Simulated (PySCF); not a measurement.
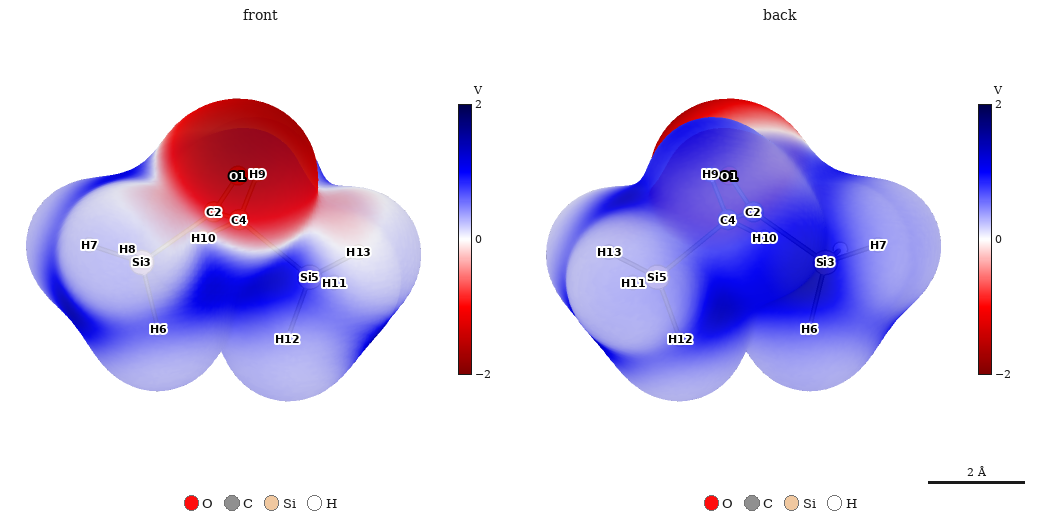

The picture shows: C2H8OSi2. The electrostatic potential painted on the density surface at 0.002 e/bohr³, seen from the front and from behind; red is negative and blue positive.

Geometry: GFN2-xTB.

Computed with PBE0/pcSseg-1, SCF density, gas phase, non-relativistic in PySCF 2.14.0.

```yaml
atoms:
  - { symbol: O, position_ang: [-0.0714, 1.7634, -1.1307] }
  - { symbol: C, position_ang: [-0.3534, 0.6577, -0.7119] }
  - { symbol: Si, position_ang: [-2.0905, 0.3213, 0.0411] }
  - { symbol: C, position_ang: [0.6258, -0.4632, -0.7350] }
  - { symbol: Si, position_ang: [1.7855, -0.2952, 0.7796] }
  - { symbol: H, position_ang: [-1.8985, -0.1836, 1.4025] }
  - { symbol: H, position_ang: [-2.7171, -0.7232, -0.7726] }
  - { symbol: H, position_ang: [-2.8545, 1.5610, 0.0172] }
  - { symbol: H, position_ang: [1.2476, -0.3972, -1.6287] }
  - { symbol: H, position_ang: [0.1189, -1.4264, -0.7162] }
  - { symbol: H, position_ang: [2.7475, -1.3968, 0.7056] }
  - { symbol: H, position_ang: [0.9872, -0.4107, 2.0017] }
  - { symbol: H, position_ang: [2.4685, 0.9933, 0.7298] }
```

Where is the surface potential most negative and most positive?

The most negative region (about −1.7 V) lies over O1, the most positive (about +1.4 V) over Si3 and Si5. O1 is a likely acceptor of a hydrogen bond.

How polar is the molecule by this calculation?

Its dipole moment is 2.48 D.

The PBE0/pcSseg-1 NMR shielding run behind this (13 atoms in its input) needed 32 s of wall time on one thread of Arm Neoverse N1, with a peak memory of 0.69 GiB. The host was shared with other jobs, which can slow a run.
